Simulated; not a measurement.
# Run report: SnH$_{4}$Cl$_{2}$O$_{2}$, nudged elastic band

SnH$_{4}$Cl$_{2}$O$_{2}$, computed with RKS BLYP-D4/def2-SVP.

One setting was made poor on purpose. It belongs to a series of runs on one base structure; here: band between the two ends. Figures and captions count atoms from 1; the log counts them from 0 in places.

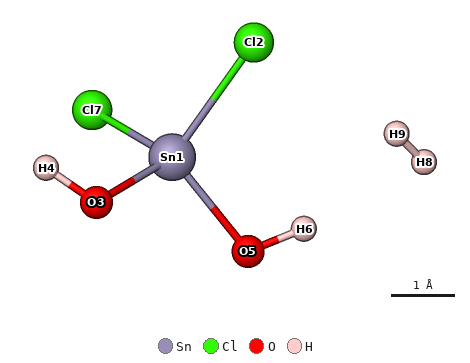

**Figure 1.** The input geometry (ball-and-stick view, seen at a tilt; atoms are numbered from 1 in the order of the input). Sticks mark near contacts.

## Key numbers

```json
{"quantity": "outcome", "value": "converged"}
{"quantity": "barrier, forward", "value": "1.595 eV"}
{"quantity": "barrier, backward", "value": "1.270 eV"}
{"quantity": "hardware", "value": "2 threads of Arm Neoverse V1, 24 GiB of memory available, shared host"}
{"quantity": "wall time", "value": "10 min (CPU time 20 min)"}
{"quantity": "peak memory", "value": "0.16 GiB"}
```

## Remarks

A deliberately poor setting: straight start. The order of the saddle point was not checked.

## Input
```yaml
crystal:
  periodic: [false, false, false]
  atoms:
    - { symbol: Sn, position_ang: [0.306647, -0.441481, -0.226913] }
    - { symbol: Cl, position_ang: [0.132972, -0.668765, 2.141758] }
    - { symbol: O, position_ang: [2.058588, 0.337848, -0.782216] }
    - { symbol: H, position_ang: [2.746065, -0.361916, -0.793907] }
    - { symbol: O, position_ang: [-1.064643, 0.859241, -0.856281] }
    - { symbol: H, position_ang: [-1.795872, 0.887976, -0.201363] }
    - { symbol: Cl, position_ang: [0.035667, -2.595423, -1.194206] }
    - { symbol: H, position_ang: [-3.257751, 0.823799, 1.468125] }
    - { symbol: H, position_ang: [-2.588573, 0.573122, 1.748703] }
basis:
  gaussian: { orbitals: def2-SVP }
hamiltonian:
  xc: blyp
  dispersion: d4
neb:
  order_check: false
  images: 7
  f_tol: 0.05
  max_iterations: 60
  initial_path: linear
  final_atoms:
    - { symbol: Sn, position_ang: [-0.87735688, -0.62517734, -0.14619768] }
    - { symbol: Cl, position_ang: [-0.37513949, 1.21535393, 2.68935628] }
    - { symbol: O, position_ang: [0.98807333, -0.46813449, 0.67154431] }
    - { symbol: H, position_ang: [1.65003994, -0.21627288, -0.00645567] }
    - { symbol: O, position_ang: [-1.42396239, 1.15826151, -0.87683581] }
    - { symbol: H, position_ang: [-1.45234325, 1.09135475, -1.85520494] }
    - { symbol: Cl, position_ang: [-0.56084377, -1.97317625, -2.09837578] }
    - { symbol: H, position_ang: [-1.91906502, -1.36228131, 0.99587876] }
    - { symbol: H, position_ang: [0.54369753, 0.59447308, 1.92999052] }
```

Run as:
```bash
dft run input.yaml --threads 2 --pin off --max-ram 3072MiB --backend cpu --events-out ev --progress --plain --runs-dir out
```

## What the program printed
```
Engine: dft, aarch64-unknown-linux-gnu
Functional definition: BLYP
  parameter beta = 0.0042
  parameter a = 0.04918
  parameter b = 0.132
  parameter c = 0.2533
  parameter d = 0.349
  exchange = b88_x(beta = beta)
  correlation = lyp_c(a = a, b = b, c = c, d = d)
1199 factors; their error is unknown
mean field evaluation 1: about -35010.6971 eV, gradient 8.5e1 eV
mean field evaluation 2: about -34839.6349 eV, gradient 2.5e2 eV
mean field evaluation 4: about -35022.4084 eV, gradient 2.7e1 eV
mean field evaluation 8: about -35024.4848 eV, gradient 2.2e-1 eV
mean field evaluation 16: about -35024.4451 eV, gradient 2.1e-3 eV
mean field -35024.44513931 eV, -1287.1246184481 hartree, gradient 6.1e-5 eV, S^2 0.000000; 0 other end points of the search recorded, 0 dependent functions left out
the calculation of the forces begins
reference -35024.44550239 eV, -1287.1246317912 hartree; 38, 38 occupied and 72, 72 virtual orbitals, 1199 factors
1199 factors; their error is unknown
mean field evaluation 32: about -35024.1137 eV, gradient 5.3e-3 eV
mean field -35024.11368662 eV, -1287.1124377863 hartree, gradient 2.6e-5 eV, S^2 0.000000; 0 other end points of the search recorded, 0 dependent functions left out
[... from here on the field's lines of each further geometry are left out, up to the last ...]
NEB iter   1: max|band force component| = 3.988e0 eV/Å  barrier→ = 5.3849 eV  barrier← = 5.0597 eV  Δτ_max = 0.2000 Å  (346 SCF iters)
NEB iter   2: max|band force component| = 3.807e0 eV/Å  barrier→ = 4.2222 eV  barrier← = 3.8970 eV  Δτ_max = 0.2000 Å  (255 SCF iters)
NEB iter   3: max|band force component| = 3.397e0 eV/Å  barrier→ = 3.3396 eV  barrier← = 3.0145 eV  Δτ_max = 0.2000 Å  (243 SCF iters)
NEB iter   4: max|band force component| = 1.069e1 eV/Å  barrier→ = 2.5744 eV  barrier← = 2.2493 eV  Δτ_max = 0.1025 Å  (242 SCF iters)
NEB iter   5: max|band force component| = 8.745e0 eV/Å  barrier→ = 2.3009 eV  barrier← = 1.9757 eV  Δτ_max = 0.2000 Å  (216 SCF iters)
NEB iter   6: max|band force component| = 1.408e0 eV/Å  barrier→ = 1.8682 eV  barrier← = 1.5431 eV  Δτ_max = 0.2000 Å  (224 SCF iters)
NEB iter   7: max|band force component| = 7.762e-1 eV/Å  barrier→ = 1.4966 eV  barrier← = 1.1715 eV  CI = image 4  Δτ_max = 0.2000 Å  (216 SCF iters)
NEB iter   8: max|band force component| = 8.040e-1 eV/Å  barrier→ = 1.6776 eV  barrier← = 1.3524 eV  CI = image 4  Δτ_max = 0.1018 Å  (216 SCF iters)
NEB iter   9: max|band force component| = 6.654e-1 eV/Å  barrier→ = 1.7443 eV  barrier← = 1.4191 eV  CI = image 4  Δτ_max = 0.2000 Å  (208 SCF iters)
NEB iter  10: max|band force component| = 6.400e-1 eV/Å  barrier→ = 1.7657 eV  barrier← = 1.4405 eV  CI = image 4  Δτ_max = 0.1020 Å  (223 SCF iters)
NEB iter  11: max|band force component| = 2.942e-1 eV/Å  barrier→ = 1.7245 eV  barrier← = 1.3994 eV  CI = image 4  Δτ_max = 0.1107 Å  (208 SCF iters)
NEB iter  12: max|band force component| = 1.134e-1 eV/Å  barrier→ = 1.7148 eV  barrier← = 1.3897 eV  CI = image 4  Δτ_max = 0.0791 Å  (205 SCF iters)
NEB iter  13: max|band force component| = 1.831e-1 eV/Å  barrier→ = 1.7116 eV  barrier← = 1.3864 eV  CI = image 4  Δτ_max = 0.0398 Å  (206 SCF iters)
NEB iter  14: max|band force component| = 1.857e-1 eV/Å  barrier→ = 1.7099 eV  barrier← = 1.3847 eV  CI = image 4  Δτ_max = 0.0200 Å  (209 SCF iters)
NEB iter  15: max|band force component| = 4.517e-2 eV/Å  barrier→ = 1.7087 eV  barrier← = 1.3835 eV  CI = image 4  Δτ_max = 0.0399 Å  (205 SCF iters)
NEB iter  16: max|band force component| = 6.154e-2 eV/Å  barrier→ = 1.7062 eV  barrier← = 1.3811 eV  CI = image 4  Δτ_max = 0.0398 Å  (31 SCF iters)
NEB iter  17: max|band force component| = 6.399e-2 eV/Å  barrier→ = 1.7033 eV  barrier← = 1.3782 eV  CI = image 4  Δτ_max = 0.0200 Å  (204 SCF iters)
NEB iter  18: max|band force component| = 4.230e-2 eV/Å  barrier→ = 1.7018 eV  barrier← = 1.3767 eV  CI = image 4  Δτ_max = 0.0199 Å  (207 SCF iters)
NEB iter  19: max|band force component| = 4.764e-2 eV/Å  barrier→ = 1.7003 eV  barrier← = 1.3751 eV  CI = image 4  Δτ_max = 0.0397 Å  (32 SCF iters)
NEB iter  20: max|band force component| = 1.108e-1 eV/Å  barrier→ = 1.6970 eV  barrier← = 1.3718 eV  CI = image 4  Δτ_max = 0.0808 Å  (32 SCF iters)
NEB iter  21: max|band force component| = 6.055e-2 eV/Å  barrier→ = 1.6898 eV  barrier← = 1.3646 eV  CI = image 4  Δτ_max = 0.0804 Å  (211 SCF iters)
NEB iter  22: max|band force component| = 8.675e-2 eV/Å  barrier→ = 1.6826 eV  barrier← = 1.3575 eV  CI = image 4  Δτ_max = 0.0401 Å  (210 SCF iters)
NEB iter  23: max|band force component| = 7.916e-2 eV/Å  barrier→ = 1.6784 eV  barrier← = 1.3533 eV  CI = image 4  Δτ_max = 0.0400 Å  (205 SCF iters)
NEB iter  24: max|band force component| = 6.636e-2 eV/Å  barrier→ = 1.6743 eV  barrier← = 1.3491 eV  CI = image 4  Δτ_max = 0.0400 Å  (205 SCF iters)
NEB iter  25: max|band force component| = 6.854e-2 eV/Å  barrier→ = 1.6703 eV  barrier← = 1.3452 eV  CI = image 4  Δτ_max = 0.0400 Å  (201 SCF iters)
NEB iter  26: max|band force component| = 6.898e-2 eV/Å  barrier→ = 1.6662 eV  barrier← = 1.3411 eV  CI = image 4  Δτ_max = 0.0399 Å  (201 SCF iters)
NEB iter  27: max|band force component| = 6.771e-2 eV/Å  barrier→ = 1.6621 eV  barrier← = 1.3370 eV  CI = image 4  Δτ_max = 0.0399 Å  (204 SCF iters)
NEB iter  28: max|band force component| = 6.261e-2 eV/Å  barrier→ = 1.6578 eV  barrier← = 1.3326 eV  CI = image 4  Δτ_max = 0.0399 Å  (204 SCF iters)
NEB iter  29: max|band force component| = 5.662e-2 eV/Å  barrier→ = 1.6533 eV  barrier← = 1.3281 eV  CI = image 4  Δτ_max = 0.0400 Å  (203 SCF iters)
NEB iter  30: max|band force component| = 6.063e-2 eV/Å  barrier→ = 1.6485 eV  barrier← = 1.3234 eV  CI = image 4  Δτ_max = 0.0398 Å  (206 SCF iters)
NEB iter  31: max|band force component| = 6.255e-2 eV/Å  barrier→ = 1.6434 eV  barrier← = 1.3183 eV  CI = image 4  Δτ_max = 0.0399 Å  (205 SCF iters)
NEB iter  32: max|band force component| = 6.488e-2 eV/Å  barrier→ = 1.6380 eV  barrier← = 1.3128 eV  CI = image 4  Δτ_max = 0.0398 Å  (206 SCF iters)
NEB iter  33: max|band force component| = 6.590e-2 eV/Å  barrier→ = 1.6317 eV  barrier← = 1.3066 eV  CI = image 4  Δτ_max = 0.0398 Å  (204 SCF iters)
NEB iter  34: max|band force component| = 6.402e-2 eV/Å  barrier→ = 1.6248 eV  barrier← = 1.2996 eV  CI = image 4  Δτ_max = 0.0795 Å  (205 SCF iters)
NEB iter  35: max|band force component| = 5.826e-2 eV/Å  barrier→ = 1.6102 eV  barrier← = 1.2850 eV  CI = image 4  Δτ_max = 0.0796 Å  (206 SCF iters)
NEB iter  36: max|band force component| = 7.205e-2 eV/Å  barrier→ = 1.5999 eV  barrier← = 1.2747 eV  CI = image 4  Δτ_max = 0.0398 Å  (205 SCF iters)
NEB iter  37: max|band force component| = 7.556e-2 eV/Å  barrier→ = 1.5962 eV  barrier← = 1.2710 eV  CI = image 4  Δτ_max = 0.0199 Å  (207 SCF iters)
the calculation of the forces begins
reference -35023.92392972 eV, -1287.1054643488 hartree; 38, 38 occupied and 72, 72 virtual orbitals, 1199 factors
1199 factors; their error is unknown
mean field evaluation 2048: about -35022.8527 eV, gradient 7.8e-1 eV
mean field -35022.81697937 eV, -1287.0647846739 hartree, gradient 1.5e-5 eV, S^2 0.000000; 1 other end points of the search recorded, 0 dependent functions left out
the calculation of the forces begins
reference -35022.81732905 eV, -1287.0647975245 hartree; 38, 38 occupied and 72, 72 virtual orbitals, 1199 factors
NEB iter  38: max|band force component| = 3.803e-2 eV/Å  barrier→ = 1.5947 eV  barrier← = 1.2696 eV  CI = image 4  Δτ_max = 0.0000 Å  (409 SCF iters)
```

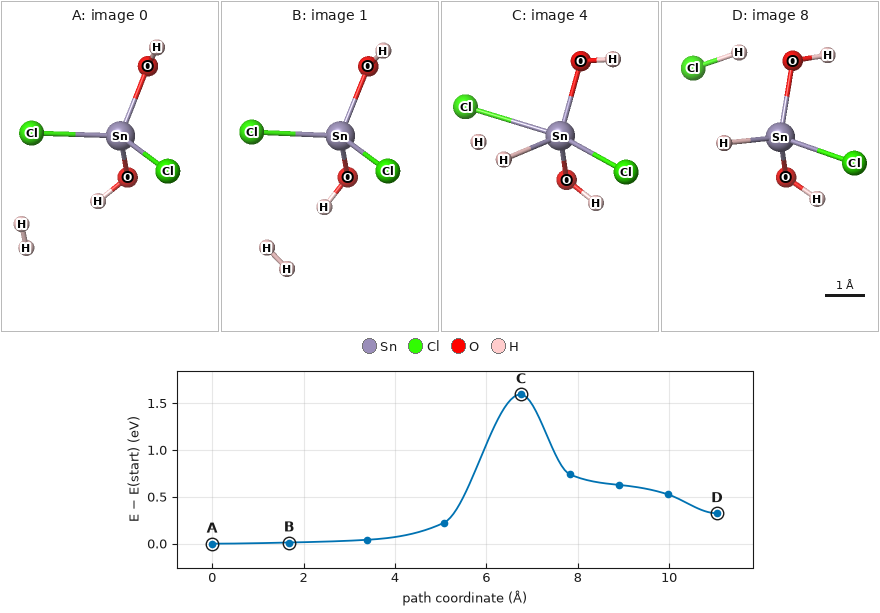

**Figure 2.** Images of the last band (counted from 0; ball-and-stick, seen at a tilt) above the energy along the path; the line is a cubic interpolation that uses the forces. The highest image is number 4, 1.595 eV above the start and 1.270 eV above the end (the climbing image); the end lies 0.325 eV above the start. The path is 11.05 Å long. The band converged in 38 iterations.

```
Total energy: -35023.32379471 eV, -1287.0834097941 hartree
Atom 0 at    -0.347143    -0.115880     0.007882 Å, force     0.009143     0.027561    -0.007758 eV/Å
Atom 1 at    -0.177745     1.087796     2.390909 Å, force    -0.013978     0.027622    -0.001263 eV/Å
Atom 2 at     1.575046    -0.652676     0.195289 Å, force    -0.010541    -0.003486     0.011565 eV/Å
Atom 3 at     1.723075    -1.374301    -0.456531 Å, force    -0.009698    -0.003682     0.003477 eV/Å
Atom 4 at    -0.898777     1.615672    -0.838206 Å, force     0.022655    -0.038985     0.007137 eV/Å
Atom 5 at    -1.272086     1.373264    -1.715054 Å, force    -0.015476     0.027342    -0.010066 eV/Å
Atom 6 at    -1.097356    -1.732084    -1.629858 Å, force    -0.008140    -0.005491    -0.014525 eV/Å
Atom 7 at    -1.663142    -0.725385     1.349935 Å, force     0.007826    -0.018853    -0.004730 eV/Å
Atom 8 at    -1.268773    -0.062005     1.999336 Å, force     0.018209    -0.012028     0.016164 eV/Å
Dipole moment:    -0.165299    -0.271497    -0.224672 e Å
this run last wrote the band of iteration 38 to [file]; this run last wrote the band within `neb.f_tol` of iteration 19 to [file]
```

## The last band as extended XYZ (Å, eV, eV/Å)
```
9
Properties=species:S:1:pos:R:3:forces:R:3 image=0 energy=-35024.91818
Sn    0.3066   -0.4415   -0.2269    0.0015  -0.0005   0.0011
Cl    0.1330   -0.6688    2.1418   -0.0004   0.0002  -0.0023
O     2.0586    0.3378   -0.7822   -0.0008  -0.0004   0.0007
H     2.7461   -0.3619   -0.7939   -0.0008   0.0004   0.0000
O    -1.0646    0.8592   -0.8563    0.0010   0.0001  -0.0009
H    -1.7959    0.8880   -0.2014   -0.0012  -0.0002   0.0007
Cl    0.0357   -2.5954   -1.1942    0.0005  -0.0001   0.0000
H    -3.2578    0.8238    1.4681    0.0000   0.0008   0.0003
H    -2.5886    0.5731    1.7487    0.0003  -0.0002   0.0004
9
Properties=species:S:1:pos:R:3:forces:R:3 image=1 energy=-35024.90564
Sn    0.3152   -0.1815   -0.0840   -0.0008  -0.0004  -0.0002
Cl    0.2788   -0.1268    2.2969    0.0017  -0.0040   0.0015
O     2.1382    0.1846   -0.8085   -0.0024  -0.0004  -0.0037
H     2.6168   -0.6634   -0.9287    0.0029   0.0038   0.0017
O    -0.8256    1.2871   -0.8047   -0.0018  -0.0037   0.0016
H    -1.6370    1.3595   -0.2577   -0.0016  -0.0035   0.0037
Cl   -0.4032   -2.3365   -0.7888    0.0024  -0.0018   0.0000
H    -3.2142   -0.0951    1.0598   -0.0011   0.0060  -0.0024
H    -2.6959   -0.0136    1.6195    0.0005   0.0038  -0.0022
9
Properties=species:S:1:pos:R:3:forces:R:3 image=2 energy=-35024.87701
Sn    0.2922    0.0541   -0.0654   -0.0042   0.0043  -0.0032
Cl    0.1412    0.4062    2.2775    0.0042  -0.0060   0.0023
O     2.2124   -0.0760   -0.5918    0.0058   0.0020  -0.0145
H     2.3649   -0.9623   -0.9850    0.0106   0.0050  -0.0010
O    -0.4593    1.6233   -1.0487    0.0153  -0.0058  -0.0146
H    -1.3962    1.7647   -0.7956   -0.0085   0.0040   0.0205
Cl   -0.7988   -1.9669   -0.6986    0.0087  -0.0084   0.0082
H    -3.0231   -0.9304    1.3179   -0.0166   0.0010   0.0020
H    -2.7603   -0.4984    1.8934   -0.0153   0.0039   0.0002
9
Properties=species:S:1:pos:R:3:forces:R:3 image=3 energy=-35024.69555
Sn    0.0562    0.1739    0.0399    0.0730   0.0426  -0.0250
Cl    0.0577    0.8113    2.3245    0.0488  -0.0061  -0.0012
O     1.9684   -0.3549   -0.2262    0.0424   0.0396  -0.0660
H     1.9666   -1.1780   -0.7621    0.0357   0.0171  -0.0362
O    -0.6803    1.8020   -0.8612    0.0512   0.0165  -0.0389
H    -1.2215    1.4984   -1.6228    0.0208   0.0205  -0.0184
Cl   -1.1030   -1.6234   -1.0573   -0.0170  -0.0040   0.1289
H    -2.3780   -1.0786    1.4561   -0.1225  -0.0588   0.0375
H    -2.0931   -0.6364    2.0128   -0.1325  -0.0673   0.0193
9
Properties=species:S:1:pos:R:3:forces:R:3 image=4 energy=-35023.32345
Sn   -0.3471   -0.1159    0.0079    0.0091   0.0276  -0.0078
Cl   -0.1777    1.0878    2.3909   -0.0140   0.0276  -0.0013
O     1.5750   -0.6527    0.1953   -0.0105  -0.0035   0.0116
H     1.7231   -1.3743   -0.4565   -0.0097  -0.0037   0.0035
O    -0.8988    1.6157   -0.8382    0.0227  -0.0390   0.0071
H    -1.2721    1.3733   -1.7151   -0.0155   0.0273  -0.0101
Cl   -1.0974   -1.7321   -1.6299   -0.0081  -0.0055  -0.0145
H    -1.6631   -0.7254    1.3499    0.0078  -0.0189  -0.0047
H    -1.2688   -0.0620    1.9993    0.0182  -0.0120   0.0162
9
Properties=species:S:1:pos:R:3:forces:R:3 image=5 energy=-35024.17840
Sn   -0.5846   -0.3814   -0.1445   -0.0577  -0.0393  -0.0593
Cl   -0.0438    1.3482    2.5233   -0.0065   0.0303   0.0450
O     1.2798   -0.9662    0.3225   -0.0341   0.0027   0.0184
H     1.5417   -1.6428   -0.3380    0.0057   0.0102  -0.0174
O    -0.6390    1.4768   -0.9128   -0.0187  -0.0608   0.0058
H    -0.8579    1.3828   -1.8651    0.0295   0.0135   0.0063
Cl   -1.2265   -1.8168   -1.9559    0.0159  -0.0239  -0.0850
H    -1.7543   -0.6318    1.1073    0.0122  -0.0448  -0.0575
H    -1.1423    0.6455    2.5669    0.0537   0.1121   0.1437
9
Properties=species:S:1:pos:R:3:forces:R:3 image=6 energy=-35024.29024
Sn   -0.7797   -0.3793   -0.2429   -0.0118  -0.0112  -0.0032
Cl   -0.0215    1.5818    2.3127   -0.0045   0.0270  -0.0218
O     0.8180   -1.3104    0.5466   -0.0152   0.0020   0.0041
H     1.1989   -1.8955   -0.1419    0.0012   0.0068   0.0053
O    -0.3249    1.4187   -1.0198   -0.0033   0.0018  -0.0047
H    -0.3393    1.3280   -1.9963    0.0079  -0.0047  -0.0089
Cl   -1.3529   -1.6923   -2.1749    0.0110   0.0022  -0.0114
H    -2.0898   -0.3661    0.8706   -0.0145   0.0000  -0.0104
H    -0.5356    0.7295    3.1497    0.0292  -0.0237   0.0510
9
Properties=species:S:1:pos:R:3:forces:R:3 image=7 energy=-35024.39233
Sn   -0.9462   -0.2114   -0.2611   -0.0237   0.0104  -0.0022
Cl    0.1292    1.5735    2.3790   -0.0424  -0.0021   0.0252
O     0.3215   -1.3555    0.8133   -0.0302   0.0370   0.0310
H     0.7045   -2.0428    0.2282    0.0033   0.0278   0.0519
O    -0.0040    1.3339   -1.1317   -0.0038   0.0087  -0.0071
H     0.0230    1.1618   -2.0968    0.0049  -0.0073  -0.0137
Cl   -1.6182   -1.5798   -2.1179    0.0214  -0.0113   0.0017
H    -2.2922    0.1974    0.7214   -0.0305   0.0219  -0.0239
H     0.2555    0.3373    2.7693    0.1009  -0.0851  -0.0628
9
Properties=species:S:1:pos:R:3:forces:R:3 image=8 energy=-35024.59303
Sn   -1.1079   -0.2640   -0.1322   -0.0134   0.0263   0.0057
Cl    0.3538    1.1568    2.6109    0.0093  -0.0165  -0.0023
O     0.5188   -1.1351    0.7443   -0.0001  -0.0190  -0.0127
H     1.2059   -1.3489    0.0783    0.0083  -0.0045   0.0141
O    -0.5477    1.4610   -0.9829   -0.0056   0.0028  -0.0070
H    -0.6104    1.3556   -1.9563    0.0007   0.0052  -0.0126
Cl   -1.6146   -1.6834   -1.9915    0.0019   0.0008   0.0118
H    -2.3822   -0.2025    1.0102    0.0068  -0.0139  -0.0066
H     0.7573    0.0750    1.9229   -0.0078   0.0187   0.0097
```
